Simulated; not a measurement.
```sh
dft run in.yaml --threads 2 --pin off --events-out ev --progress --plain --max-ram 4352MiB
```

```yaml
crystal:
  periodic: [false, false, false]
  atoms:
    - {symbol: C, position_ang: [-0.985261, 0.124094, -0.841553]}
    - {symbol: Si, position_ang: [0.293262, -0.035765, 0.248878]}
    - {symbol: N, position_ang: [1.660324, 0.150479, 1.009718]}
    - {symbol: H, position_ang: [-1.069678, -0.563729, -1.673083]}
    - {symbol: H, position_ang: [-1.859404, 0.697935, -0.561797]}
    - {symbol: H, position_ang: [1.960757, -0.373014, 1.817847]}
basis:
  gaussian: {orbitals: def2-TZVPP}
hamiltonian: {xc: pbe, dispersion: d4}
```

Work out the structure from the coordinates.

It has 6 atoms: 1 carbon, 3 hydrogen, 1 nitrogen and 1 silicon (CH3NSi). Its SMILES string is `C=[Si]=N`. It has no ring. The point group is Cs. Coordination, clear cases only: 1 N bent.

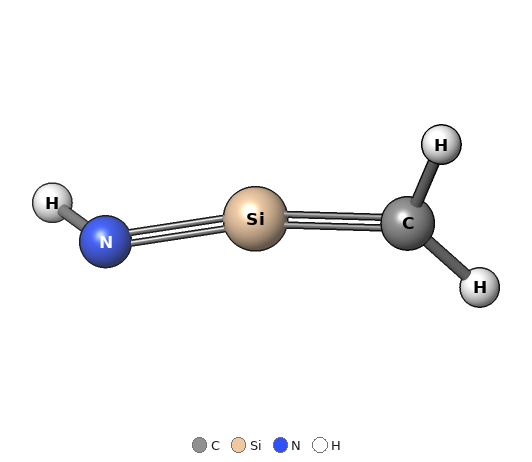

The PBE-D4/def2-TZVPP run behind this (6 atoms in its input) needed 1.1 s of wall time on 2 threads of Arm Neoverse V2. The host was shared, so the time is rough. The program was a development build.
